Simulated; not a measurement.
# Pb/HfO₂/Pb, plane by plane

A film of HfO₂ between Pb on both sides, with empty space beyond the electrodes. The atoms were relaxed with PBE.

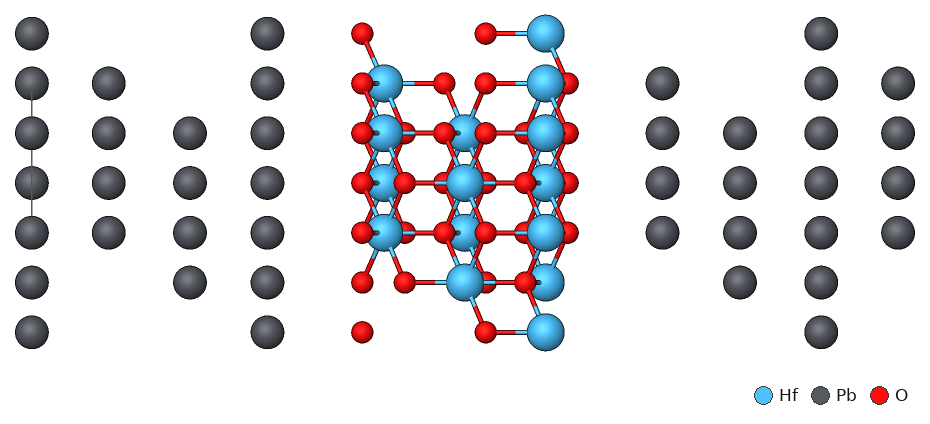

HfO₂ has the fluorite structure here. Left to right the picture shows four planes of Pb, nine planes that each hold Hf or O, and four planes of Pb. From its first to its last plane the HfO₂ film measures 7.41 Å. On both sides the electrode's nearest plane stands 3.42 Å away. To share one net in the plane, the materials are stretched (+) or compressed (−) along the interface: Pb by +1.0 %.

| plane | atoms | distance to the next (Å) |
| --- | --- | --- |
| 1 | 1 Pb | 2.77 |
| 2 | 1 Pb | 2.93 |
| 3 | 1 Pb | 2.80 |
| 4 | 1 Pb | 3.42 |
| 5 | 1 O | 0.79 |
| 6 | 1 Hf | 0.74 |
| 7 | 1 O | 1.43 |
| 8 | 1 O | 0.75 |
| 9 | 1 Hf | 0.75 |
| 10 | 1 O | 1.43 |
| 11 | 1 O | 0.74 |
| 12 | 1 Hf | 0.79 |
| 13 | 1 O | 3.42 |
| 14 | 1 Pb | 2.80 |
| 15 | 1 Pb | 2.93 |
| 16 | 1 Pb | 2.77 |
| 17 | 1 Pb |  |

Measured cost: 2.5 min on 4 threads of Intel Xeon Platinum 8488C (Sapphire Rapids), shared host (relaxation of atoms, PBE, Hf3Pb8O6, 17 atoms, k-mesh 8×8×1, cutoff 420 eV).
